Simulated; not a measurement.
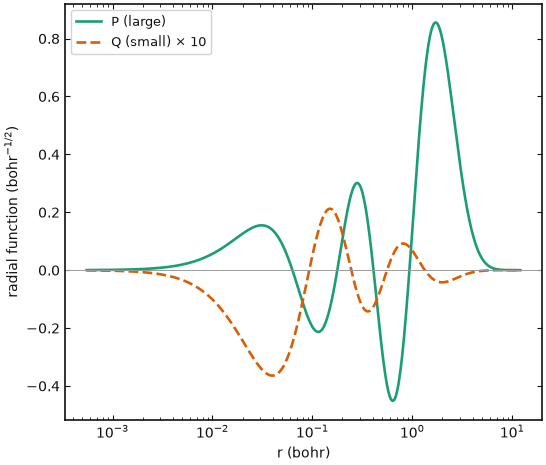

System: Pa⁺ (Z = 91, 90 electrons), configuration [Rn] 5f2 6d0.5 7s1.5 (5f5/2: 2, 6d3/2: 0.5). Method: Dirac Kohn-Sham, PBE, spin-unpolarised, spherical densities, point nucleus; computed with the in-house radial solver.

The plot shows the large and small radial components of the 6p3/2 spinor.

### Describe it and give its main numbers.

The spinor has κ = −2: the large component has l = 1 and 4 radial nodes (r = 0.0631, 0.177, 0.409 and 0.935 bohr), the small one has l = 2. The small component carries 0.017 % of the norm; ⟨r⟩ = 1.93 bohr and the eigenvalue is −26.7 eV.

Timing: the run behind this needed 0.29 s of wall time on one thread (processor not recorded).
